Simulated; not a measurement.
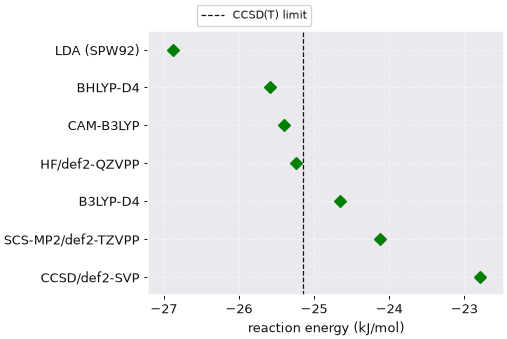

Electronic reaction energy of CH₄MgS (C[S][MgH]) + BHSF₂ (FB(F)S) → CH₃BF₂S (CSB(F)F) + MgH₂S ([MgH][SH]) (SMILES in brackets) at several levels (functionals in def2-TZVPP unless a basis is named), isolated molecules at PBE0-D4 triple-zeta geometries, minima by their frequencies, no zero-point or thermal terms. The line is frozen-core CCSD(T) at the basis limit (MP2 extrapolated from triple and quadruple zeta, plus CCSD(T) less MP2 in a smaller set). No dispersion term is added to CAM-B3LYP. The distance of SCS-MP2/def2-TZVPP and CCSD/def2-SVP to the limit includes basis error.

Question: What do zero-point energy and temperature add?

Answer: Zero-point change −2.1 kJ/mol; at 298.15 K and 1 bar the CCSD(T) limit plus thermal terms gives an enthalpy of reaction of −26.4 and a free energy of −24.7 kJ/mol (harmonic PBE0-D4 modes, ideal gas).

Question: Give the values.

Answer:
| level | kJ/mol | less CCSD(T) limit |
| --- | --- | --- |
| LDA (SPW92) | −26.9 | −1.7 |
| BHLYP-D4 | −25.6 | −0.4 |
| CAM-B3LYP | −25.4 | −0.2 |
| HF/def2-QZVPP | −25.2 | −0.1 |
| B3LYP-D4 | −24.6 | 0.5 |
| SCS-MP2/def2-TZVPP | −24.1 | 1.0 |
| CCSD/def2-SVP | −22.8 | 2.4 |
| CCSD(T) limit | −25.2 | 0.0 |

Caveats: outer-core shells are correlated without core-valence functions, which makes the correlated values less sure; one conformer of each flexible molecule.
